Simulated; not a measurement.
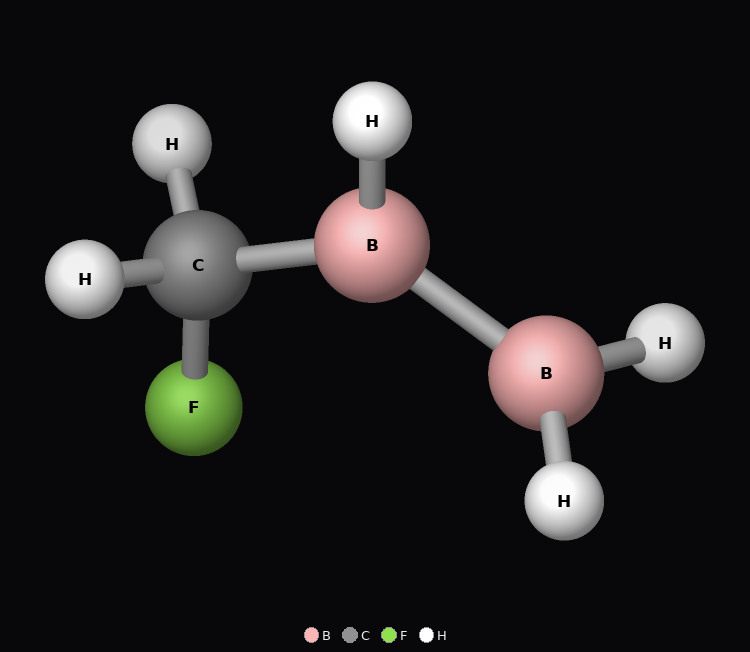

Computed geometry: PBE0-D4/def2-TZVP optimisation. No frequency run is at hand to confirm it as a minimum. Properties computed with RKS PBE0-D4/def2-TZVPP.

Computed properties:

The species is CH5B2F (`BBCF`).
- HOMO energy (Kohn–Sham orbital): −8.55 eV
- LUMO energy (Kohn–Sham orbital): −1.75 eV
- HOMO–LUMO gap: 6.81 eV
- dispersion correction: −9.4 kJ/mol

The PBE0-D4/def2-TZVPP run behind this (9 atoms in its input) took 1.9 s on 2 threads of Arm Neoverse V2. The host was shared, and the program was a development build.
